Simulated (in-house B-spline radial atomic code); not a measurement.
System: the neptunium ion Np⁶⁷⁺, configuration [Ar] 3d8 (high spin). Method: non-relativistic TPSSh, spin-polarised, spherical density, exact exchange averaged over the configuration, point nucleus, basis-set limit; computed with an in-house B-spline radial code.

Wanted: the number of electrons inside radius r (solid) and the radial density 4πr²ρ (dashed).

The count levels off at 26 electrons. Half of them lie within 0.103 bohr, 90 % within 0.199 bohr and 99 % within 0.283 bohr. The radial density has minima at 0.021 and 0.092 bohr, where the count stands at 1.9 and 11.7; these part the shells that the density resolves.

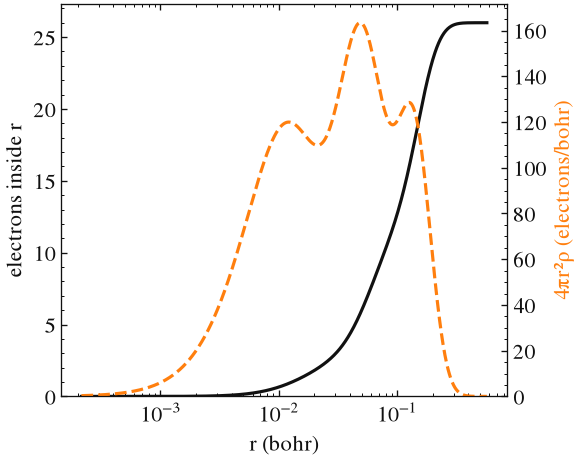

Run time: the calculation behind this took 0.4 s on one thread (processor not recorded).
